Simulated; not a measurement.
# Run report: CHClGeNO, frequency calculation

The run: frequency calculation of CHClGeNO, multiplicity 2, SMILES O=C=[N][GeH][Cl]. Method and program: HF/STO-3G, UHF.

The geometry was optimised with HF/STO-3G. Figures and captions count atoms from 1; the log counts them from 0 in places.

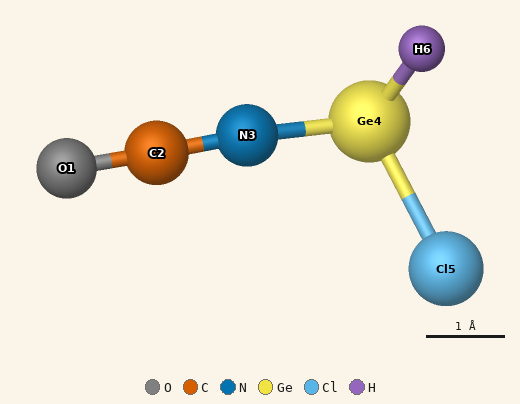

The structure as given in the input (ball-and-stick view, seen at a tilt; atoms are numbered from 1 in the order of the input). Sticks mark near contacts.

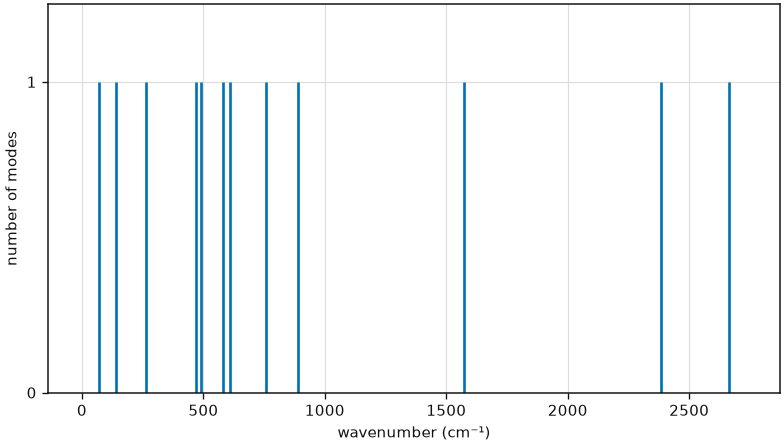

Harmonic vibrational wavenumbers from the force constants; neighbouring modes closer than 12 cm⁻¹ are counted in one stick. 12 modes from 69 to 2665 cm⁻¹, none imaginary.

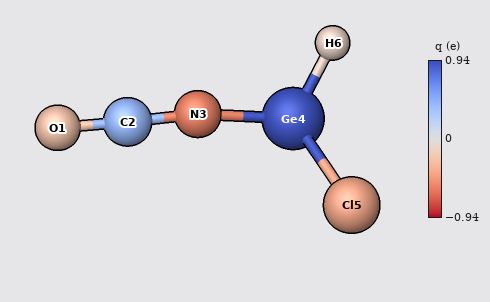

Mulliken charges, as the colour of each atom (ball-and-stick view, seen at a tilt; atoms are numbered from 1 in the order of the input). By element: O −0.23, C +0.40, N −0.56, Ge +0.89, Cl −0.39 and H −0.11 e.

These pictures come from the run below.

### The input
```yaml
crystal:
  periodic: [false, false, false]
  atoms:
    - {symbol: O, position_ang: [-0.272570, -1.794143, -2.202892]}
    - {symbol: C, position_ang: [-0.254581, -1.007416, -1.309696]}
    - {symbol: N, position_ang: [-0.259596, -0.229412, -0.395996]}
    - {symbol: Ge, position_ang: [-0.146919, 1.038540, 0.667515]}
    - {symbol: Cl, position_ang: [1.912931, 1.148268, 1.341684]}
    - {symbol: H, position_ang: [-0.937365, 0.780163, 1.853184]}
basis:
  gaussian:
    orbitals: STO-3G
total_charge: 0
magnetization:
  spin_polarized: true
  initial_magnetization: 1
hamiltonian:
  xc: hf
phonons:
  temperatures: {t_min: 298.15, t_max: 298.15, t_step: 1}
```

Launch command:
```bash
dft run in.yaml --threads 1 --pin off --max-ram 3480MiB --events-out events.jsonl --progress --plain --runs-dir runs
```

### Log
```
Functional definition: HF
  name "HF"
  exchange = exact_x
  correlation = 0
549 factors; integrals over basis functions are off by at most 8.5e-6 eV
mean field evaluation 1: about -72703.7697 eV, gradient 2.2e1 eV
mean field evaluation 2: about -72703.8198 eV, gradient 2.2e1 eV
mean field evaluation 4: about -72707.0245 eV, gradient 3.2e0 eV
mean field evaluation 8: about -72707.1175 eV, gradient 1.2e-1 eV
mean field -72707.11737657 eV, -2671.9372809347 hartree, gradient 2.8e-5 eV, S^2 0.767035; 0 other end points of the search recorded, 0 dependent functions left out
the calculation of the forces begins
reference -72707.11737657 eV, -2671.9372809347 hartree; 36, 35 occupied and 7, 8 virtual orbitals, 549 factors
these checks for a lower state are left out or cut short: stability, starts, cluster_reference, orbital_swaps, neighbouring_geometries, increment
549 factors; integrals over basis functions are off by at most 8.5e-6 eV
mean field evaluation 16: about -72707.1174 eV, gradient 1.4e-4 eV
mean field -72707.11736681 eV, -2671.9372805761 hartree, gradient 3.1e-6 eV, S^2 0.767030; 0 other end points of the search recorded, 0 dependent functions left out
[... from here on the field's lines of each further geometry are left out, up to the last ...]
the calculation of the forces begins
reference -72707.11732933 eV, -2671.9372791986 hartree; 36, 35 occupied and 7, 8 virtual orbitals, 549 factors
these checks for a lower state are left out or cut short: stability, starts, cluster_reference, orbital_swaps, neighbouring_geometries, increment
549 factors; integrals over basis functions are off by at most 8.5e-6 eV
mean field -72707.11733052 eV, -2671.9372792424 hartree, gradient 3.1e-6 eV, S^2 0.767057; 0 other end points of the search recorded, 0 dependent functions left out
the calculation of the forces begins
reference -72707.11733052 eV, -2671.9372792424 hartree; 36, 35 occupied and 7, 8 virtual orbitals, 549 factors
Total energy: -72707.11737657 eV, -2671.9372809347 hartree
Atom 0 at    -0.272570    -1.794143    -2.202892 Å, force     0.000146     0.000086     0.000385 eV/Å
Atom 1 at    -0.254581    -1.007416    -1.309696 Å, force    -0.000266    -0.000480    -0.000418 eV/Å
Atom 2 at    -0.259596    -0.229412    -0.395996 Å, force     0.000034     0.000066    -0.000452 eV/Å
Atom 3 at    -0.146919     1.038540     0.667515 Å, force    -0.000076     0.000544     0.000756 eV/Å
Atom 4 at     1.912931     1.148268     1.341684 Å, force     0.000051    -0.000049    -0.000009 eV/Å
Atom 5 at    -0.937365     0.780163     1.853184 Å, force     0.000111    -0.000166    -0.000263 eV/Å
Dipole moment:    -0.613540     0.286235    -0.020711 e Å
Vibrations: 69.39 140.47 264.08 468.22 490.32 582.31 608.76 758.53 888.43 1570.94 2382.48 2664.92 cm⁻¹, zero-point energy 0.675023 eV
```

### Summary

```csv
quantity,value
outcome,converged
total energy,−2671.937281 hartree
basis functions,43
largest force,0.001 eV/Å
⟨S²⟩,0.767
zero-point energy,0.024807 hartree
dipole moment,3.25 D
"wavenumbers, lowest and highest",69 and 2665 cm⁻¹
hardware,"1 thread of Arm Neoverse N1, 112 GiB of memory available, shared host"
wall time,58 s
peak memory,0.12 GiB
```
